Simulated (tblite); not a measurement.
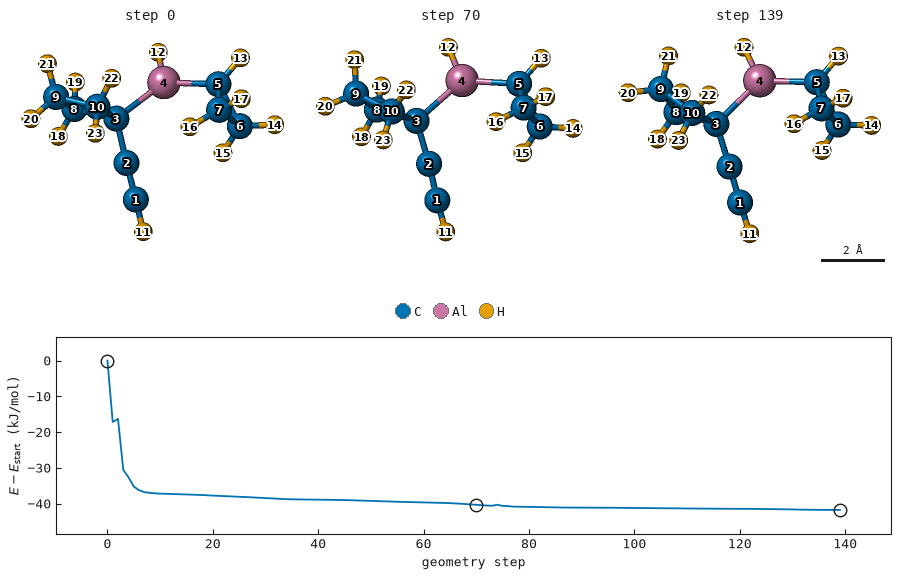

Frames of a relaxation of C9H13Al, marked on the history of the run. A ball-and-stick model, seen at a tilt.

All numbers below come from GFN2-xTB geometry optimisation, gas phase (tblite 0.8.0). 

> What happens along the run?

The atom that moves furthest after the best rigid fit is H20 (0.86 Å). Largest moves by element: H 0.86 Å, C 0.32 Å, Al 0.24 Å. Near-neighbour distances that change, for instance: Al4–H12 1.603 → 1.548 Å, C6–H14 1.120 → 1.081 Å, C6–C7 1.519 → 1.484 Å, C6–H15 1.113 → 1.084 Å. Bond angles that change, for instance: Al4–C3–C8 115.1° → 105.8°, H16–C7–H17 122.7° → 113.7°, H14–C6–H15 122.2° → 113.7°. Among other motions, torsion angles change about C3–C10 by about 25°, C9–C10 by about 25°, C8–C9 by about 20°. After 139 geometry steps the energy has fallen by 41.8 kJ/mol. Cost: 2.5 s on 1 thread of Arm Neoverse N1 (shared host). From step 0 to 70: H atoms move most (0.52 Å), energy −40.3 kJ/mol. From step 70 to 139: H21 moves most (0.47 Å), energy −1.43 kJ/mol.
